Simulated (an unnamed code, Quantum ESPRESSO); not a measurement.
# Charging Ca(111), 5 layers, part 4 of 5

Aim: potential against charge for Ca(111), 5 layers facing a metal electrode, and the capacitance that follows.

Quantum ESPRESSO 7.5; plane-wave DFT, PBE, GBRV ultrasoft pseudopotentials; geometry by the unnamed code with PAW datasets.

So far. Step 8 (SCF with pw.x: charge 0.0809 e): The electrode's potential over the Fermi level goes from 5.480 to 8.174 eV, the far face's from 2.981 to 2.977 eV. Step 8 (SCF with pw.x: charge 0.0809 e): Gauss's law asks for a slope of 180.95 q/A = 1.086 eV/Å in the gap; the run gives 1.085.

## Step 10: SCF with pw.x: constant Fermi level -3.0 eV

GC-SCF turns the question round: the Fermi level is set (gcscf_mu, against the electrode) and the charge is found.

The input, mu0.in:

```
&control
  prefix = 'mu0'
  outdir = './out'
  pseudo_dir = './pseudo'
  calculation = 'scf'
  tprnfor = .true.
/
&system
  ibrav = 0
  nat = 5
  ntyp = 1
  ecutwfc = 40
  ecutrho = 200
  occupations = 'smearing'
  smearing = 'mv'
  degauss = 0.02
  assume_isolated = 'esm'
  esm_bc = 'bc3'
  lgcscf = .true.
  gcscf_mu = -3.0
  gcscf_conv_thr = 0.001
/
&electrons
  conv_thr = 1e-09
  mixing_beta = 0.2
  electron_maxstep = 160
  mixing_mode = 'TF'
  diagonalization = 'rmm-davidson'
  diago_rmm_conv = .false.
  diago_full_acc = .true.
/
ATOMIC_SPECIES
  Ca  40.0780  ca_pbe_v1.uspp.F.UPF
CELL_PARAMETERS angstrom
  3.94565583902055 0.00000000000000 0.00000000000000
  1.97282791951028 3.41703819118220 0.00000000000000
  0.00000000000000 0.00000000000000 27.88645800830000
ATOMIC_POSITIONS crystal
  Ca  0.666666666667 0.666666666667 -0.210605955504
  Ca  0.000000000000 0.000000000000 -0.095079828104
  Ca  0.333333333333 0.333333333333 0.020446299396
  Ca  0.666666666667 0.666666666667 0.134705246001
  Ca  0.000000000000 -0.000000000000 0.246465654850
K_POINTS automatic
  6 6 1 0 0 0
```

Launch:

```bash
$ OMP_NUM_THREADS=1 mpirun -n 4 pw.x -nk 2 -in mu0.in > mu0.out
```

What it wrote:

```text
[banner, memory and clock lines left out]
Program PWSCF v.7.5 starts
[citation notice left out]

[...]
Message from routine iosys:
[...]
Message from routine setup:
[...]
bravais-lattice index     =            0
     lattice parameter (alat)  =       7.4562  a.u.
     unit-cell volume          =    2537.2251 (a.u.)^3
     number of atoms/cell      =            5
     number of atomic types    =            1
     number of electrons       =        50.00
     number of Kohn-Sham states=           30
     kinetic-energy cutoff     =      40.0000  Ry
     charge density cutoff     =     200.0000  Ry
     scf convergence threshold =      1.0E-09
     mixing beta               =       0.2000
     number of iterations used =            8  TF        mixing
     Exchange-correlation= SLA  PW   PBE  PBE
                           (   1   4   3   4   0   0   0)

     Effective Screening Medium Method
     Boundary Conditions: Vacuum-Slab-Metal
     total charge in unit cell        =   0.0000
     grid points for fit at edges     =        4

     >>>>> Grand-Canonical SCF is activated <<<<<
     Initial Total Charge  =     0.000000 e
     Target Fermi Energy   =    -3.000000 eV
     Thr. of Fermi Energy  =     0.001000 eV
     Wave-shift of Kerker  =     0.400000 bohr^-1
     Wave-shift of Hartree =     1.500000 bohr^-1
     Mixing Rate of Fermi  =     0.050000

[...]
PseudoPot. # 1 for Ca read from file:
     ./pseudo/ca_pbe_v1.uspp.F.UPF
     Pseudo is Ultrasoft + core correction, Zval = 10.0
     Generated by new atomic code, or converted to UPF format
     Using radial grid of  845 points,  6 beta functions with:
                l(1) =   0
                l(2) =   0
                l(3) =   1
                l(4) =   1
                l(5) =   2
                l(6) =   2
     Q(r) pseudized with  8 coefficients,  rinner =    1.500   1.500   1.500
                                                       1.500   1.500

     atomic species   valence    mass     pseudopotential
     Ca               10.00    40.07800     Ca( 1.00)

      6 Sym. Ops. (no inversion) found

[...]
number of k points=     7  Marzari-Vanderbilt smearing, width (Ry)=  0.0200
[...]
Dense  grid:   121185 G-vectors     FFT dimensions: (  36,  36, 240)

     Smooth grid:    86283 G-vectors     FFT dimensions: (  30,  30, 216)

     Initial potential from superposition of free atoms

     starting charge      49.9727, renormalised to      50.0000

     negative rho (up, down):  1.745E-05 0.000E+00
     Starting wfcs are   50 randomized atomic wfcs

     Self-consistent Calculation

     iteration #  1     ecut=    40.00 Ry     beta= 0.20
     Davidson diagonalization with overlap
     c_bands:  1 eigenvalues not converged
     ethr =  1.00E-05,  avg # of iterations = 87.1

     total energy              =    -374.49379688 Ry
     estimated scf accuracy    <       0.02627125 Ry

     total charge of GC-SCF    =      -0.01721209 e
     the Fermi energy          =      -4.84510159 eV
                        (error :       1.84510159 eV)

     iteration #  2     ecut=    40.00 Ry     beta= 0.20
[...]
negative rho (up, down):  2.783E-06 0.000E+00

[...]
total energy              =    -374.49007489 Ry
     estimated scf accuracy    <       0.04699070 Ry

     total charge of GC-SCF    =      -0.01500004 e
     the Fermi energy          =      -2.16447277 eV
                        (error :       0.83552723 eV)

     iteration #  3     ecut=    40.00 Ry     beta= 0.20
     RMM-DIIS diagonalization
     c_bands:  1 eigenvalues not converged
     c_bands:  2 eigenvalues not converged
     c_bands:  3 eigenvalues not converged
[...]
negative rho (up, down):  4.474E-06 0.000E+00

[...]
total energy              =    -374.54458317 Ry
     estimated scf accuracy    <       0.02281343 Ry

     total charge of GC-SCF    =      -0.01519616 e
     the Fermi energy          =      -3.16709576 eV
                        (error :       0.16709576 eV)

     iteration #  4     ecut=    40.00 Ry     beta= 0.20
     RMM-DIIS diagonalization
[...]
negative rho (up, down):  6.254E-07 0.000E+00

[...]
total energy              =    -374.53648690 Ry
     estimated scf accuracy    <       0.00972277 Ry

     total charge of GC-SCF    =      -0.01068470 e
     the Fermi energy          =      -2.69542007 eV
                        (error :       0.30457993 eV)

     iteration #  5     ecut=    40.00 Ry     beta= 0.20
[...]
negative rho (up, down):  8.463E-07 0.000E+00

[...]
total energy              =    -374.53810294 Ry
     estimated scf accuracy    <       0.01839822 Ry

     total charge of GC-SCF    =      -0.01134932 e
     the Fermi energy          =      -3.48335058 eV
                        (error :       0.48335058 eV)

     iteration #  6     ecut=    40.00 Ry     beta= 0.20
     RMM-DIIS diagonalization
     c_bands:  1 eigenvalues not converged
[...]
negative rho (up, down):  2.371E-07 0.000E+00

[...]
total energy              =    -374.56524755 Ry
     estimated scf accuracy    <       0.00167229 Ry

     total charge of GC-SCF    =      -0.00889211 e
     the Fermi energy          =      -2.75048543 eV
                        (error :       0.24951457 eV)

[...]
iteration # 29     ecut=    40.00 Ry     beta= 0.20
     RMM-DIIS diagonalization
     c_bands:  1 eigenvalues not converged
[...]
total energy              =    -374.56672688 Ry
     estimated scf accuracy    <          4.1E-09 Ry

     total charge of GC-SCF    =       0.00065521 e
     the Fermi energy          =      -2.99950642 eV
                        (error :       0.00049358 eV)

     iteration # 30     ecut=    40.00 Ry     beta= 0.20
[...]
c_bands:  1 eigenvalues not converged
[...]
negative rho (up, down):  2.361E-07 0.000E+00

[...]
total energy              =    -374.56669207 Ry
     estimated scf accuracy    <          3.1E-09 Ry

     total charge of GC-SCF    =       0.00075225 e
     the Fermi energy          =      -2.99954181 eV
                        (error :       0.00045819 eV)

     iteration # 31     ecut=    40.00 Ry     beta= 0.20
     RMM-DIIS diagonalization
     c_bands:  1 eigenvalues not converged
     c_bands:  1 eigenvalues not converged
[...]
negative rho (up, down):  8.207E-07 0.000E+00

[...]
total energy              =    -374.56667702 Ry
     estimated scf accuracy    <          1.6E-09 Ry

     total charge of GC-SCF    =       0.00078403 e
     the Fermi energy          =      -2.99968373 eV
                        (error :       0.00031627 eV)

     iteration # 32     ecut=    40.00 Ry     beta= 0.20
     RMM-DIIS diagonalization
     c_bands:  1 eigenvalues not converged
[...]
negative rho (up, down):  8.072E-06 0.000E+00

[...]
End of self-consistent calculation

          k = 0.0000 0.0000 0.0000 ( 10853 PWs)   bands (ev):

   -45.5209 -45.4731 -45.1265 -45.1038 -45.0567 -26.5514 -26.5113 -26.4185
   -26.4185 -26.3717 -26.3717 -26.1402 -26.0869 -26.0566 -26.0566 -26.0348
   -26.0348 -26.0292 -25.9878 -25.9878  -6.9121  -6.5850  -6.0043  -5.2497
    -4.4612  -3.1034  -2.6885  -2.2531  -1.7913  -1.2761

          k = 0.0000 0.1925 0.0000 ( 10909 PWs)   bands (ev):

   -45.5190 -45.4711 -45.1245 -45.1019 -45.0548 -26.5480 -26.5078 -26.4419
   -26.4242 -26.3953 -26.3774 -26.1338 -26.0910 -26.0765 -26.0627 -26.0574
   -26.0403 -26.0288 -26.0099 -25.9933  -6.5084  -6.1891  -5.6194  -4.8759
    -4.0921  -3.0158  -2.5381  -2.1442  -1.7830  -1.4434

[...]
the Fermi energy is    -2.9999 ev

!    total energy              =    -374.56668618 Ry
     estimated scf accuracy    <          4.7E-10 Ry

!    total charge of GC-SCF    =       0.00082329 e
     smearing contrib. (-TS)   =      -0.00548938 Ry
     internal energy E=F+TS    =    -374.56119680 Ry

     The total energy is F=E-TS. E is the sum of the following terms:
     one-electron contribution =  -26810.33669461 Ry
     hartree contribution      =   13391.77152694 Ry
     xc contribution           =     -58.79722435 Ry
     ewald contribution        =   13102.80137676 Ry
     pot.stat. contrib. (-muN) =      -0.00018153 Ry

     convergence has been achieved in  32 iterations

     negative rho (up, down):  8.072E-06 0.000E+00

     Forces acting on atoms (cartesian axes, Ry/au):

     atom    1 type  1   force =     0.00000000    0.00000000    0.00281910
     atom    2 type  1   force =     0.00000000    0.00000000   -0.00160778
     atom    3 type  1   force =     0.00000000    0.00000000   -0.00112207
     atom    4 type  1   force =     0.00000000    0.00000000   -0.00046887
     atom    5 type  1   force =     0.00000000    0.00000000    0.00043998

     Total force =     0.003494     Total SCF correction =     0.000297

[...]
```

Read from the output:

```
Fermi energy                                                   : -3.000 eV
charge found by GC-SCF                                         : 8.23e-4 e
vacuum line at the lower end of the cell, over the Fermi level : 2.981 eV
slope of the potential above                                   : 0.01126 eV/Å
vacuum line at the upper end of the cell, over the Fermi level : 3.000 eV
```

The potential energy, planar mean oscillates, so the rows of the table below give means over windows of 3.25 Å about each position, cut where the curve ends. Its maxima inside the range that stand out by 2 % of the span (Å: eV): -4.3: 1.62, -1.1: 1.68, 2.2: 1.60, 5.3: 1.42. Its minima: -5.9: -11.5, -2.7: -11.4, 0.6: -11.4, 3.7: -11.3, 6.9: -11.5.

Electrostatic potential energy of an electron; zero at the Fermi level. The potential energy, planar mean by z; means over each step:

```csv
z (Å),"potential energy, planar mean (eV)"
-12.31,2.98
-9.06,2.72
-5.81,-3.46
-2.56,-3.23
0.69,-3.22
3.94,-3.24
7.19,-3.40
10.44,2.83
13.69,2.99
```

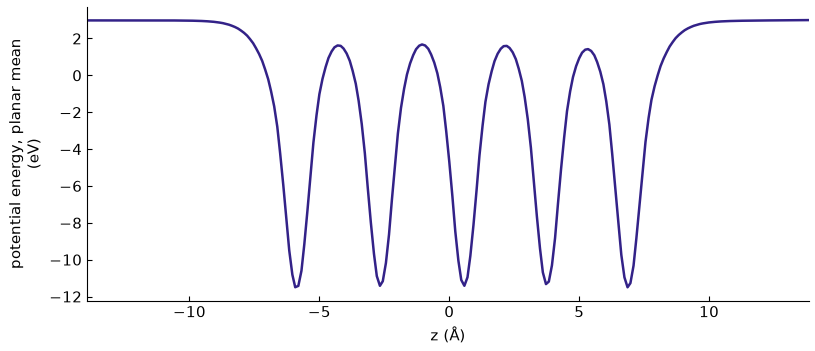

Potential energy, planar mean, plotted against z.

Gauss's law asks for a slope of 180.95 q/A = 0.011 eV/Å in the gap; the run gives 0.011.

## Step 11: Ground state: constant Fermi level -4.0 eV

mu1.in, as its differences from the input of step 10:

```diff
@@ -1,3 +1,3 @@
 &control
-  prefix = 'mu0'
+  prefix = 'mu1'
   outdir = './out'
@@ -19,3 +19,3 @@
   lgcscf = .true.
-  gcscf_mu = -3.0
+  gcscf_mu = -4.0
   gcscf_conv_thr = 0.001
```

Launch:

```bash
$ OMP_NUM_THREADS=1 mpirun -n 4 pw.x -nk 2 -in mu1.in > mu1.out
```

What it wrote:

```text
[banner, memory and clock lines left out]
Program PWSCF v.7.5 starts
[...]
Message from routine iosys:
[...]
Message from routine setup:
[...]
number of electrons       =        50.00
     number of Kohn-Sham states=           30
     kinetic-energy cutoff     =      40.0000  Ry
     charge density cutoff     =     200.0000  Ry
[...]
number of k points=     7  Marzari-Vanderbilt smearing, width (Ry)=  0.0200
[...]
Dense  grid:   121185 G-vectors     FFT dimensions: (  36,  36, 240)
[...]
negative rho (up, down):  1.745E-05 0.000E+00
     Starting wfcs are   50 randomized atomic wfcs
[...]
estimated scf accuracy    <       0.02252839 Ry
[...]
the Fermi energy          =      -4.89510159 eV
[...]
negative rho (up, down):  9.848E-07 0.000E+00
[...]
estimated scf accuracy    <       0.01847277 Ry
[...]
the Fermi energy          =      -3.34260668 eV
[...]
negative rho (up, down):  3.449E-06 0.000E+00
[...]
estimated scf accuracy    <       0.03598770 Ry
[...]
the Fermi energy          =      -4.40509531 eV
[...]
negative rho (up, down):  4.034E-07 0.000E+00
[...]
estimated scf accuracy    <       0.00642330 Ry
[...]
the Fermi energy          =      -3.80539947 eV
[...]
negative rho (up, down):  4.378E-07 0.000E+00
[...]
estimated scf accuracy    <       0.00525821 Ry
[...]
the Fermi energy          =      -4.18324126 eV
[...]
negative rho (up, down):  1.187E-07 0.000E+00
[...]
estimated scf accuracy    <       0.00370993 Ry
[...]
the Fermi energy          =      -3.66483019 eV
[...]
estimated scf accuracy    <       0.00048705 Ry
[...]
the Fermi energy          =      -3.95920159 eV
[...]
estimated scf accuracy    <       0.00029141 Ry
[...]
the Fermi energy          =      -4.00892700 eV
[...]
estimated scf accuracy    <       0.00017940 Ry
[...]
the Fermi energy          =      -3.94433437 eV
[...]
estimated scf accuracy    <       0.00005504 Ry
[...]
the Fermi energy          =      -3.98545368 eV
[...]
estimated scf accuracy    <       0.00001930 Ry
[...]
the Fermi energy          =      -3.96060139 eV
[...]
estimated scf accuracy    <       0.00005117 Ry
[...]
the Fermi energy          =      -3.99735398 eV
[...]
estimated scf accuracy    <       0.00000653 Ry
[...]
the Fermi energy          =      -3.98310646 eV
[...]
estimated scf accuracy    <       0.00000608 Ry
[...]
the Fermi energy          =      -3.99039828 eV
[...]
estimated scf accuracy    <       0.00000422 Ry
[...]
the Fermi energy          =      -3.99504007 eV
[...]
estimated scf accuracy    <       0.00000505 Ry
[...]
the Fermi energy          =      -3.99483387 eV
[...]
estimated scf accuracy    <       0.00000422 Ry
[...]
the Fermi energy          =      -3.99562969 eV
[...]
estimated scf accuracy    <       0.00000239 Ry
[...]
the Fermi energy          =      -3.99786585 eV
[...]
estimated scf accuracy    <       0.00000041 Ry
[...]
the Fermi energy          =      -3.99546678 eV
[...]
estimated scf accuracy    <       0.00000026 Ry
[...]
the Fermi energy          =      -3.99556628 eV
[...]
estimated scf accuracy    <       0.00000017 Ry
[...]
the Fermi energy          =      -3.99601288 eV
[...]
estimated scf accuracy    <       0.00000013 Ry
[...]
the Fermi energy          =      -3.99846930 eV
[...]
estimated scf accuracy    <       0.00000006 Ry
[...]
the Fermi energy          =      -3.99789168 eV
[...]
estimated scf accuracy    <       0.00000013 Ry
[...]
the Fermi energy          =      -3.99987902 eV
[...]
estimated scf accuracy    <       0.00000003 Ry
[...]
the Fermi energy          =      -3.99907212 eV
[...]
estimated scf accuracy    <       0.00000002 Ry
[...]
the Fermi energy          =      -3.99914769 eV
[...]
estimated scf accuracy    <          7.0E-09 Ry
[...]
the Fermi energy          =      -3.99956489 eV
[...]
estimated scf accuracy    <          6.2E-09 Ry
[...]
the Fermi energy          =      -3.99965478 eV
[...]
negative rho (up, down):  4.164E-07 0.000E+00
[...]
estimated scf accuracy    <          3.5E-09 Ry
[...]
the Fermi energy          =      -3.99964952 eV
[...]
negative rho (up, down):  3.312E-06 0.000E+00
[...]
estimated scf accuracy    <          9.8E-09 Ry
[...]
the Fermi energy          =      -3.99955012 eV
[...]
negative rho (up, down):  1.062E-05 0.000E+00
[...]
the Fermi energy is    -3.9999 ev
!    total energy              =    -374.56726248 Ry
     estimated scf accuracy    <          5.8E-10 Ry
!    total charge of GC-SCF    =       0.01713978 e
     smearing contrib. (-TS)   =      -0.00547210 Ry
     internal energy E=F+TS    =    -374.56179038 Ry
[...]
one-electron contribution =  -26806.65390852 Ry
     hartree contribution      =   13388.08939359 Ry
     xc contribution           =     -58.79361321 Ry
     ewald contribution        =   13102.80137676 Ry
[...]
convergence has been achieved in  31 iterations
     negative rho (up, down):  1.062E-05 0.000E+00
[...]
Total force =     0.003447     Total SCF correction =     0.000530
[...]
```

Hardware: 4 MPI ranks.

Read from the output:

```
Fermi energy                                                   : -4.000 eV
charge found by GC-SCF                                         : 0.01714 e
vacuum line at the lower end of the cell, over the Fermi level : 2.978 eV
slope of the potential above                                   : 0.2300 eV/Å
vacuum line at the upper end of the cell, over the Fermi level : 4.000 eV
```

Gauss's law asks for a slope of 180.95 q/A = 0.230 eV/Å in the gap; the run gives 0.230.

(Continued in part 5 of 5.)

[Logs are printed without paths, hosts, clocks, repeated set-up lines and the standing remarks that a program may print on its own settings, such as how far it seeks lower states.]

[Hosts, paths, dates, database ids (printed as entryN), source tags and the programs' standing remarks are cut or masked in the printed files.]

[Maps of the electrostatic potential energy from the unnamed code leave out the sawtooth potential of an applied field or a dipole correction, so their vacuum need not be flat; planar profiles and work functions include it.]
